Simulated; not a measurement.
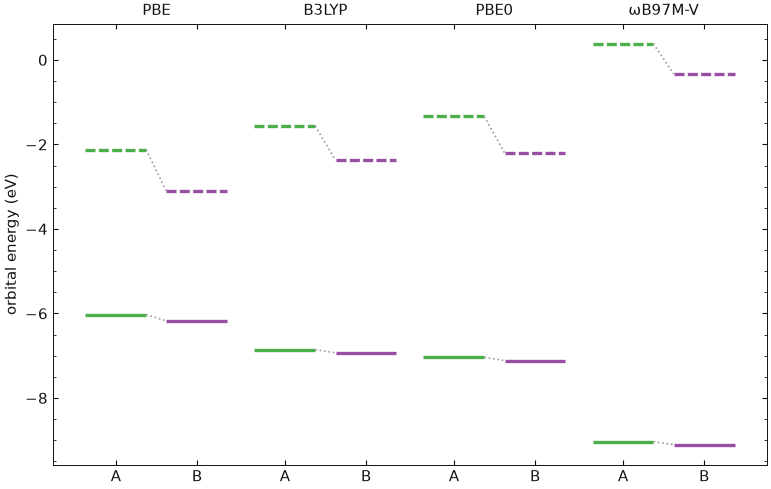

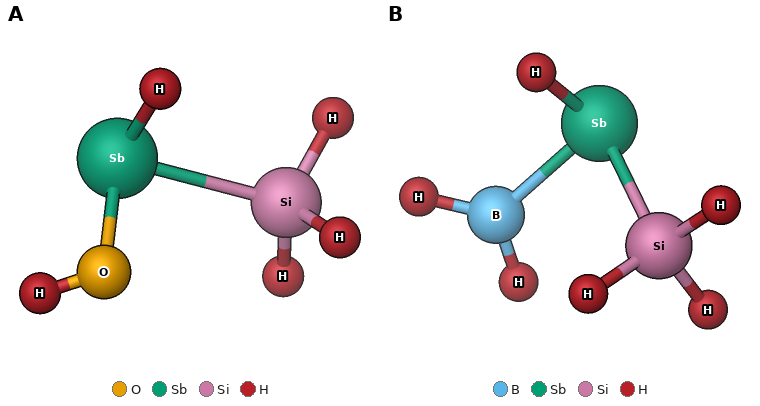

One change: A, SiSbH₅O (SMILES [OH][SbH][SiH3]), becomes B, BSiSbH₆ (SMILES [BH2][SbH][SiH3]). OH on Sb is replaced by BH₂. HOMO (solid) and LUMO (dashed) computed in def2-TZVPP at PBE0-D4/def2-TZVP geometries, both minima by their frequencies, gas phase. Empty levels above zero depend strongly on the basis.

> What does the change do to HOMO and LUMO?

PBE: the HOMO falls by 0.15 eV, the LUMO falls by 0.99 eV, and the separation goes from 3.90 to 3.06 eV. B3LYP: the HOMO falls by 0.07 eV, the LUMO falls by 0.82 eV, and the separation goes from 5.30 to 4.55 eV. PBE0: the HOMO falls by 0.07 eV, the LUMO falls by 0.86 eV, and the separation goes from 5.70 to 4.91 eV. ωB97M-V: the HOMO falls by 0.07 eV, the LUMO falls by 0.72 eV, and the separation goes from 9.42 to 8.77 eV.

> Do the functionals agree on the effect?

They agree on the direction for both levels; the HOMO shift lies between −0.15 and −0.07 eV and the LUMO shift between −0.99 and −0.72 eV, while the separations themselves differ by up to 5.7 eV between functionals.

Caveats: core potentials past krypton; spin-orbit coupling is left out, and with Sb it can shift these values.
